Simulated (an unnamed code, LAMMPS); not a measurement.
# Liquid aqueous FeCl2 at 298 K (168 atoms) in motion, part 3 of 3

Aim: follow liquid aqueous FeCl2 at 298 K (168 atoms) for a short time with forces from DFT, then look at structure and electrons in the last frame.

unnamed code; Kohn-Sham DFT, RPBE, PAW (set soft_2), plane waves.

The cell: 55 O, 110 H, 1 Fe and 2 Cl. The network of contacts between molecules at the start is that of the classical potential that made the cell. The functional has no dispersion term. The density was typed from a rule of thumb and may lie off the real one at this temperature. Without a Hubbard term or exact exchange, open shells on Fe are likely too delocalised.

So far, density (g/cm³): step 5 (structure statistics late in the run) 1.10.

## (6) Single point at the last frame

The last frame is solved again with fuller output, to read the electronic structure of a thermally displaced geometry.

The input, input.yaml:

```yaml
crystal:
  lattice:
    - [11.8865, 0.0, 0.0]
    - [0.0, 11.8865, 0.0]
    - [0.0, 0.0, 11.8865]
  atoms:
    - { symbol: O, position: [0.91614, 0.62134, 0.70409] }
    - { symbol: H, position: [0.92853, 0.68638, 0.75137] }
    - { symbol: H, position: [0.85295, 0.58422, 0.74071] }
    - { symbol: O, position: [0.26645, 0.83828, 0.40835] }
    - { symbol: H, position: [0.24243, 0.8232, 0.48595] }
    - { symbol: H, position: [0.24266, 0.77638, 0.35959] }
    - { symbol: O, position: [0.47912, 0.17549, 0.2694] }
    - { symbol: H, position: [0.50609, 0.21187, 0.33964] }
    - { symbol: H, position: [0.4017, 0.19828, 0.25417] }
    - { symbol: O, position: [0.91646, 0.28183, 0.89265] }
    - { symbol: H, position: [0.96224, 0.3433, 0.85523] }
    - { symbol: H, position: [0.95194, 0.21287, 0.87788] }
    - { symbol: O, position: [0.42294, 0.07045, 0.85531] }
    - { symbol: H, position: [0.41082, 0.15009, 0.84826] }
    - { symbol: H, position: [0.41686, 0.03676, 0.78245] }
    - { symbol: O, position: [0.64471, 0.11363, 0.91941] }
    - { symbol: H, position: [0.70245, 0.06763, 0.87566] }
    - { symbol: H, position: [0.56956, 0.09386, 0.89488] }
    - { symbol: O, position: [0.30316, 0.32877, 0.18995] }
    - { symbol: H, position: [0.36162, 0.37245, 0.14157] }
    - { symbol: H, position: [0.26563, 0.38434, 0.2313] }
    - { symbol: O, position: [0.69692, 0.31892, 0.82345] }
    - { symbol: H, position: [0.64645, 0.2588, 0.84103] }
    - { symbol: H, position: [0.77089, 0.28162, 0.81676] }
    - { symbol: O, position: [0.94534, 0.05059, 0.08589] }
    - { symbol: H, position: [0.87991, 0.00269, 0.10647] }
    - { symbol: H, position: [0.95726, 0.05733, 0.00634] }
    - { symbol: O, position: [0.65848, 0.99453, 0.6319] }
    - { symbol: H, position: [0.68676, 0.93914, 0.68615] }
    - { symbol: H, position: [0.71992, 0.03874, 0.59842] }
    - { symbol: O, position: [0.63651, 0.80725, 0.40077] }
    - { symbol: H, position: [0.70519, 0.82644, 0.44391] }
    [... 130 atom lines left out ...]
    - { symbol: O, position: [0.30597, 0.42585, 0.51986] }
    - { symbol: H, position: [0.35074, 0.44254, 0.44749] }
    - { symbol: H, position: [0.35124, 0.42433, 0.58624] }
    - { symbol: Fe, position: [0.06327, 0.0699, 0.23463], spin: 4.0 }
    - { symbol: Cl, position: [0.05642, 0.06686, 0.86881] }
    - { symbol: Cl, position: [0.1701, 0.66719, 0.21164] }
magnetization:
  spin_polarized: true
kpoints:
  mp_grid: { grid: [1, 1, 1] }
hamiltonian:
  xc: rpbe
scf:
  occupations: { method: fermi_dirac, width: 0.05 }
  lower_state_search: "off"
output:
  forces: true
  stress: true
  populations: intrinsic
  dos:
    method: { smearing: { sigma: 0.08 } }
    de: 0.1
    projected: { site_lists: { Cl: [Cl], Fe: [Fe], H: [H], O: [O] } }
  eigenvalues: true
  write_density: true
  write_potential: true
  volumetric_format: npy
```

On the command line:

```console
$ dft run input.yaml --threads 8 --pin off --max-ram 15872MiB --backend cpu --events-out ev --progress --plain --runs-dir out
```

Numbers of over 12 decimals in the logs are rounded to 6 here.

What it wrote:

```text
[...]
Crystal: 168 atoms, lattice volume = 1679.430 Å³
Basis set: ecut = 420 eV, 32795 PW (Γ), exchange–correlation on 160×160×160 points (8 copies of the dense FFT grid, shifted against one another)
Bands: 405, of which v1, the nominal top of the filled ones, is band 235 counted from 1 (234 counted from 0)
Symmetry: 1 space group operations
[...]
k-points: 1
[... 12 lines on functional and potentials left out ...]
Starting moments: Σ|m| = 4 μB on 1 of 168 sites
[...]
SCF iter   1: F=—  HF=-39846.819195 eV  |F-HF|=—  |Δ(HF+E_count)|=         —  Δρ=1.12e-1 (↑6.17e-2 ↓1.12e-1)  dr2=5.68e2  dr2_m=1.99e1  M=0.019 μB ∫|m|=0.293 μB  β_m=0.30  ethr=3.10e-3  ⟨swp⟩=7.0  Hψ=4203  notcnv=0  defer=157
[...]
SCF iter  23: F=-39741.143147 eV  HF=-39741.143147 eV  |F-HF|=1.71e-8  |Δ(HF+E_count)|=   1.66e-8  Δρ=1.56e-6 (↑7.84e-7 ↓1.56e-6)  dr2=3.43e-8  dr2_m=8.86e-9  M=4.000 μB ∫|m|=4.057 μB  ethr=2.13e-11  ⟨swp⟩=7.0  Hψ=3863  notcnv=0
SCF 1 converged in 23 iterations: F = -39741.143147 eV  dr2 = 3.43e-8
[...]
WARN: The input density's exchange-correlation potential varies sharply where the density is thin. Do not read a vacuum level from v_tot or v_xc, or from such a field of the output density. On a cell that repeats whose density bears no net charge and no dipole along the vacuum's axis use v_es (v_loc + v_h of the components); [...]
SCF converged after 23 iterations
Magnetization: 4.0000 μB (237.0000 up, 233.0000 down)
Absolute magnetization: 4.0567 μB (∫|ρ↑−ρ↓|, with the PAW one-centre terms)
[...]
Per-site moments (μB) at R_I (Å): [(1.8991030909648264e-6, 0.398913), (-3.074823931364534e-7, 0.398913), (-1.3343555320525093e-7, 0.401699), (0.00019261, 0.403586), (-7.681448923336894e-7, [...]
Free energy (F): -39741.143147 eV
[...]
Internal energy: -39741.141436 eV  (E = F + TS)
E sigma→0 (E₀):  -39741.142292 eV
Entropy (-TS):   -0.001711 eV (-0.010 meV/atom)
Fermi energy:    1.238079 eV
[...]
--- Forces (eV/Å), atoms counted from 1 ---
  atom   1  O      0.57393182     0.08511619     0.13261588
  atom   2  H     -0.12775514     0.42686656    -0.05792205
  atom   3  H     -0.60915554    -0.39204645     0.54798047
  atom   4  O      0.60877293     0.68683039    -0.38599115
  atom   5  H     -0.30980032    -0.61259611    -0.38133587
  atom   6  H     -0.18942774     0.05558106     0.27457679
  atom   7  O      0.13615412    -0.29690919     0.03290082
  atom   8  H     -0.24439859    -0.11768599    -0.34072191
  atom   9  H      0.07941580     0.44181476     0.05135668
  atom  10  O     -0.63246361     2.81262927    -0.29851862
  atom  11  H     -0.51973711    -0.74842362     0.53789313
  atom  12  H      1.19633725    -1.80707152    -0.39471105
  atom  13  O      0.52918378    -0.68876833     1.63318627
  atom  14  H     -0.19817985     0.93314991    -0.56127295
[...]
atom 167  Cl     0.22454967    -0.14902138    -0.39356724
  atom 168  Cl    -0.22252105    -0.54259053    -0.12393824
  max |Σ_I F_I| component: 5.67e-6 eV/Å
--- Stress (GPa, compression-positive) ---
        2.369055       0.084653      -0.094453
        0.084636       1.477382       0.485103
       -0.094438       0.485099       2.367692
  P = ⅓ Tr σ = 2.0714 GPa (20.714 kbar)
--- Band table (eV) ---
[...]
--- intrinsic populations: 168 sites ---
  site symbol       q [e]    m [muB]
     0      O      6.7189     0.0000
     1      H      0.6096     0.0000
     2      H      0.6095     0.0000
[...]
167     Cl      7.5731     0.0005
  spilling = 0.000000 (of n_electrons = 470.000000)
```

Run time: 51 s. Hardware: 8 threads of Arm Neoverse V2, shared host; peak memory 3.7 GiB.

The program notes that the exchange-correlation potential is rough where the density is thin.

Numbers from this run:

```
free energy                                      : -39741.1431 eV
free energy per atom                             : -236.5544 eV/atom
SCF cycles                                       : 23
pressure                                         : 2.071 GPa
r.m.s. force component                           : 0.7893 eV/Å
longest force                                    : 3.933 eV/Å
Fermi energy                                     : 1.238 eV
gap (highest filled to lowest empty level) : 0.6119 eV
total moment                                     : 4 μB
absolute moment                                  : 4.057 μB
```

Neighbours are counted within 1.21 Å (H-O), 2.63 Å (O-Fe), the cutoffs taken from the dynamics.

Length of the force by element and coordination:

| element | coordination | atoms | mean length of the force (eV/Å) | spread | least | most |
| --- | --- | --- | --- | --- | --- | --- |
| Cl | all | 2 | 0.538 | 0.0612 | 0.477 | 0.599 |
| Fe | all | 1 | 1.34 | 0 | 1.34 | 1.34 |
| H | all | 110 | 0.989 | 0.564 | 0.181 | 2.46 |
| O | all | 55 | 1.52 | 0.87 | 0.155 | 3.93 |
| O | 2 | 49 | 1.56 | 0.876 | 0.155 | 3.93 |
| O | 3 | 6 | 1.23 | 0.761 | 0.319 | 2.50 |

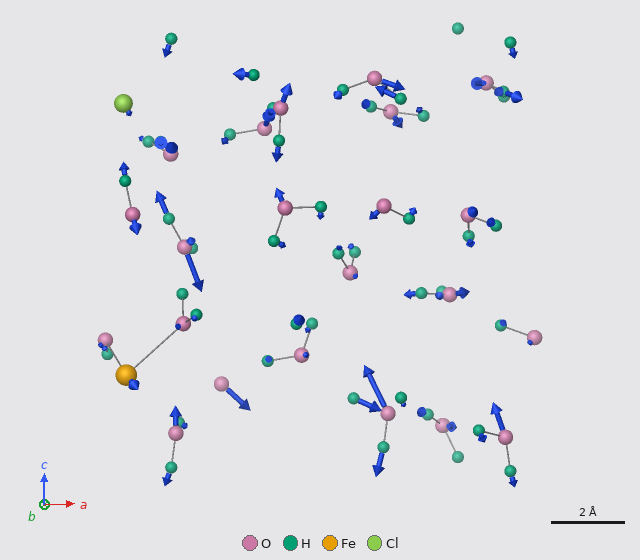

Forces as arrows; the longest in the cell is 3.93 eV/Å. Drawn is a slice 4 Å thick, seen along the normal of the ac plane. Bonds to atoms that aren't drawn are left out.

Intrinsic-atomic-orbital charges by element and coordination:

| element | coordination | atoms | mean charge (e) | spread | least | most |
| --- | --- | --- | --- | --- | --- | --- |
| Cl | all | 2 | -0.558 | 0.0149 | -0.573 | -0.543 |
| Fe | all | 1 | 1.31 | 0 | 1.31 | 1.31 |
| H | all | 110 | 0.383 | 0.0121 | 0.355 | 0.413 |
| O | all | 55 | -0.770 | 0.0267 | -0.830 | -0.707 |
| O | 2 | 49 | -0.766 | 0.0254 | -0.830 | -0.707 |
| O | 3 | 6 | -0.802 | 0.0118 | -0.821 | -0.785 |

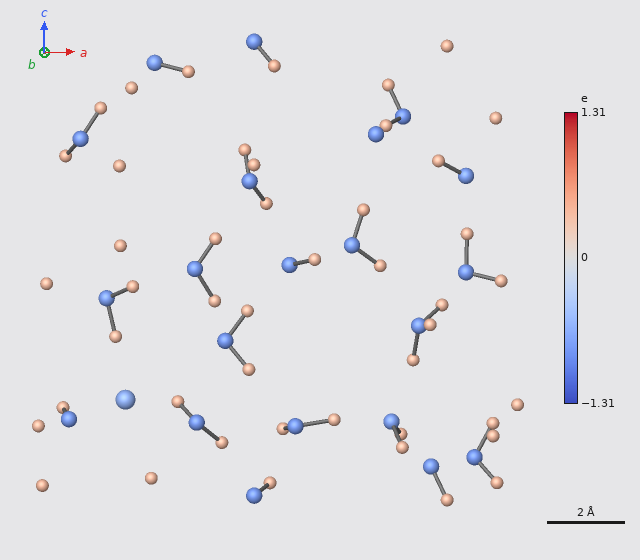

Atoms coloured by intrinsic-atomic-orbital charge. Drawn is a slice 4 Å thick, seen along the normal of the ac plane. Bonds to atoms that aren't drawn are left out.

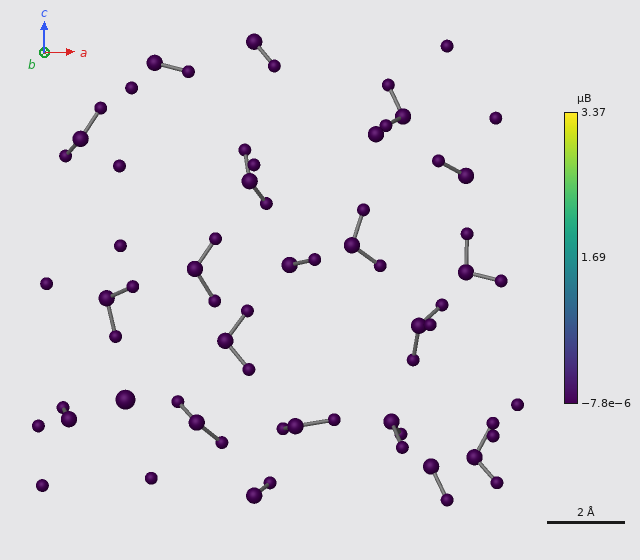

Atoms coloured by their magnetic moment. Drawn is a slice 4 Å thick, seen along the normal of the ac plane. Bonds to atoms that aren't drawn are left out.

Magnetic moments by element and coordination:

| element | coordination | atoms | mean moment (μB) | spread | least | most |
| --- | --- | --- | --- | --- | --- | --- |
| Cl | all | 2 | 6.0e-4 | 1.0e-4 | 4.0e-4 | 7.0e-4 |
| Fe | all | 1 | 3.37 | 0 | 3.37 | 3.37 |
| H | all | 110 | 1.0e-4 | 3.0e-4 | 0 | 0.0014 |
| O | all | 55 | 0.0016 | 0.0046 | 0 | 0.0208 |
| O | 2 | 49 | 0 | 1.0e-4 | 0 | 4.0e-4 |
| O | 3 | 6 | 0.0142 | 0.0042 | 0.0095 | 0.0208 |

States in the cell by windows of 1 eV, zero at the Fermi level; the larger projections on atomic orbitals stand beside the total:

| from (eV) | to (eV) | total up | total down | O p | H s | O s |
| --- | --- | --- | --- | --- | --- | --- |
| -18 | -16 | 0.0 | 0.0 | 0.0 | 0.0 | 0.0 |
| -16 | -15 | 2.0 | 2.0 | 0.0 | 0.2 | 0.0 |
| -15 | -12 | 0.0 | 0.0 | 0.0 | 0.0 | 0.0 |
| -12 | -11 | 1.2 | 1.2 | 1.7 | 0.7 | 0.0 |
| -11 | -10 | 25.7 | 25.6 | 35.3 | 14.8 | 0.1 |
| -10 | -9 | 27.9 | 28.0 | 38.9 | 15.8 | 0.1 |
| -9 | -8 | 1.5 | 1.2 | 2.0 | 0.4 | 0.2 |
| -8 | -7 | 11.1 | 11.0 | 16.9 | 2.2 | 2.2 |
| -7 | -6 | 23.8 | 24.0 | 38.5 | 3.4 | 4.5 |
| -6 | -5 | 18.3 | 17.6 | 31.0 | 1.3 | 2.6 |
| -5 | -4 | 35.9 | 35.8 | 67.7 | 0.5 | 0.5 |
| -4 | -3 | 26.9 | 26.1 | 41.9 | 0.3 | 0.1 |
| -3 | -2 | 3.6 | 0.6 | 1.9 | 0.0 | 0.1 |
| -2 | -1 | 0.1 | 0.0 | 0.0 | 0.0 | 0.0 |
| -1 | 0 | 0.0 | 1.0 | 0.0 | 0.0 | 0.0 |
| 0 | 1 | 0.0 | 2.0 | 0.1 | 0.0 | 0.0 |
| 1 | 2 | 1.0 | 3.0 | 0.2 | 1.3 | 0.5 |
| 2 | 3 | 5.3 | 5.2 | 0.8 | 6.1 | 1.8 |
| 3 | 4 | 7.9 | 7.4 | 1.3 | 8.0 | 2.1 |
| 4 | 5 | 12.2 | 12.2 | 2.0 | 11.8 | 2.7 |

The curve was stored every 0.10 eV, coarse against its broadening of 0.08 eV, so these counts are rough.

Between -26 and -18 eV lie 110 more states.

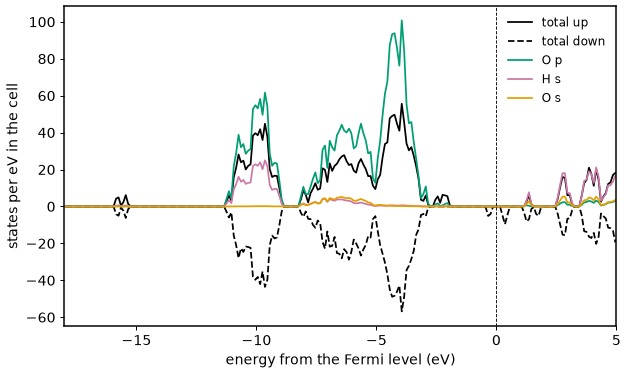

Total and projected density of states, with the broadening of the input. Down spins are drawn downwards.

The levels nearest the highest filled one (over half full), pooled over k-points and spins:

| level less the highest filled one (eV) | occupation |
| --- | --- |
| -2.68 | 1 |
| -2.66 | 1 |
| -2.17 | 1 |
| -1.93 | 1 |
| -1.77 | 1 |
| 0 | 0.998 |
| 0.612 | 0.002 |
| 0.705 | 0 |
| 1.53 | 0 |
| 1.64 | 0 |
| 1.65 | 0 |
| 2.02 | 0 |

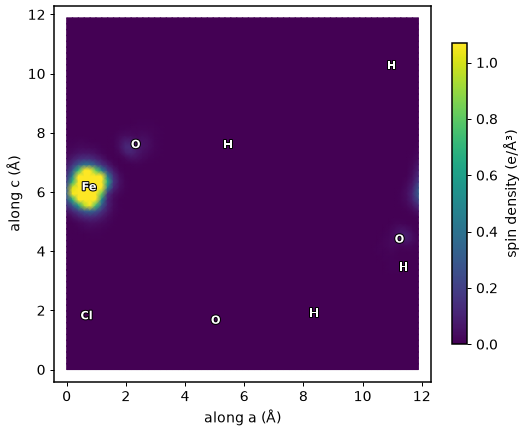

Spin density in the ac plane at fractional y = 0.057, with atoms of O and H and Fe and Cl within 0.2 Å of it. The map starts off the cell's origin, so that atoms lie inside it.

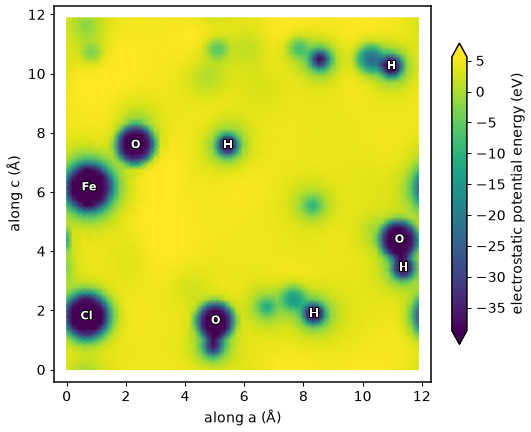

Electrostatic potential energy in the ac plane at fractional y = 0.057, with atoms of O and H and Fe and Cl within 0.2 Å of it. With pseudopotentials it is smooth inside the atoms' cores, unlike the true potential. The map starts off the cell's origin, so that atoms lie inside it.

Mean intrinsic-atomic-orbital charges: Cl -0.56, Fe +1.31, H +0.38, O -0.77 e. The cell holds a total moment of 4.00 μB.

Local excerpt of 14 atoms (numbers count through the whole input) about Fe166, the only Fe atom; x, y, z are measured from there.

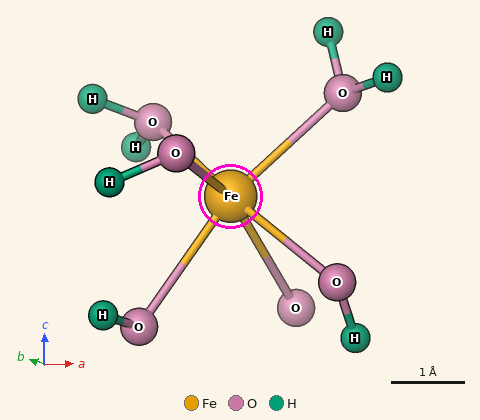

The atoms of the table, within 2.8 Å (arrows a, b, c point along x, y, z); some may hide others; the central atom is ringed.

| atom | x | y | z | distance (Å) | bonds | intrinsic-atomic-orbital charge (e) | moment (μB) | Fx | Fy | Fz (eV/Å) |
| --- | --- | --- | --- | --- | --- | --- | --- | --- | --- | --- |
| Fe166 | 0.00 | 0.00 | 0.00 | 0.00 | 6 | 1.31 | 3.37 | 0.51 | -1.05 | -0.66 |
| O43 | -0.45 | 1.81 | 0.81 | 2.03 | 3 | -0.79 | 0.02 | -0.18 | -0.21 | -0.17 |
| O154 | 1.57 | -0.14 | 1.43 | 2.13 | 3 | -0.81 | 0.02 | -0.20 | 0.29 | -0.15 |
| O25 | -1.40 | -0.23 | -1.77 | 2.27 | 3 | -0.80 | 0.01 | -0.83 | -0.05 | 2.35 |
| O73 | 0.86 | -1.88 | -0.98 | 2.28 | 3 | -0.79 | 0.01 | 0.08 | 1.46 | 0.26 |
| O136 | -1.48 | -1.58 | 0.82 | 2.32 | 3 | -0.82 | 0.01 | -0.60 | 0.64 | -0.52 |
| O97 | 1.44 | 1.00 | -1.71 | 2.45 | 3 | -0.81 | 0.01 | 0.00 | 0.29 | 1.66 |
| H45 | -1.39 | 1.75 | 1.16 | 2.52 | 1 | 0.38 | 0.00 | 0.17 | 0.45 | 0.11 |
| H74 | 1.29 | -1.57 | -1.80 | 2.71 | 1 | 0.38 | 0.00 | 0.20 | -0.37 | 0.20 |
| H44 | -0.33 | 2.68 | 0.35 | 2.72 | 1 | 0.38 | 0.00 | -0.15 | -0.16 | 0.30 |
| H156 | 1.87 | -1.01 | 1.75 | 2.76 | 1 | 0.39 | 0.00 | -0.13 | -0.36 | -0.15 |
| H155 | 1.59 | 0.50 | 2.20 | 2.76 | 1 | 0.39 | 0.00 | -0.03 | 0.20 | 0.00 |
| H26 | -2.18 | -0.80 | -1.52 | 2.78 | 1 | 0.38 | 0.00 | 0.34 | 0.42 | -0.68 |
| H137 | -2.39 | -1.38 | 0.41 | 2.79 | 1 | 0.37 | 0.00 | 0.74 | -0.56 | 0.51 |

The column of bonds counts only the pairs H-O within 1.21 Å, O-Fe within 2.63 Å; other neighbours, such as metal atoms beside each other in a compound, aren't counted, and periodic images can show an atom twice.

## (7) Outcome

```
mean temperature, second half                                : 327.1 K
temperature swing, second half                               : 19.93 K
slope of the conserved energy against time, by least squares : 0.0813 meV/atom/ps
free energy per atom                                         : -236.5544 eV/atom
pressure                                                     : 2.071 GPa
r.m.s. force component                                       : 0.7893 eV/Å
gap (highest filled to lowest empty level)             : 0.6119 eV
wall time of the 3 DFT runs                                  : 44 min
```

**Reading.** Over the second half of 60 fs the temperature averages 327 K with swings of 20 K r.m.s. The conserved energy stays within 0.24 meV/atom, peak to peak. The run spans 0.06 ps, too short for its means to be equilibrium values. Counting bonds as in the table, all Fe atoms have 6, all H atoms have 1 and 89 % of O atoms have 2 bonded neighbours. The 55 water molecules hold 3.27 hydrogen bonds each to other water on average, with a mean O–O distance of 2.82 Å. The highest filled and lowest empty levels differ by 0.612 eV (at Γ alone); a semilocal functional tends to put such gaps too low. In a disordered cell it changes from sample to sample and from frame to frame. The cell holds a total moment of 4.00 μB.

Caveats: In the spin-polarised runs the search for a state of lower energy was switched off. The network of contacts between molecules at the start is that of the classical potential that made the cell; DFT moved the atoms only locally, and no bond changed. The run was spin polarised, started with a moment on one atom, ending at 4.0 μB in the cell; that starting order needn't be the real material's, and it bears on forces, charges and levels. With open d shells in the cell, the gap can be one between d levels of these ions, not the gap of the host. The pressure of 2.1 GPa is that of one thermal frame at a volume set beforehand, without the kinetic term and with the strain of bonds inside molecules.

Against the measurements quoted at the start:

| quantity | measured | this cell | difference | method of the measurement |
| --- | --- | --- | --- | --- |
| number of O about Fe | 5 | 6 | +20.0 % | EXAFS |

The cell differs from the measured neighbour counts by up to 20.0 %. The network comes from the model that made the cell; DFT moved the atoms only locally, and no bond changed. Our coordination numbers hang on a cutoff, and experiments count neighbours in their own ways.

[Logs are printed without paths, hosts, clocks, repeated set-up lines and the standing remarks that a program may print on its own settings, such as how far it seeks lower states.]

[Hosts, paths, dates, database ids (printed as entryN), source tags and the programs' standing remarks are cut or masked in the printed files.]
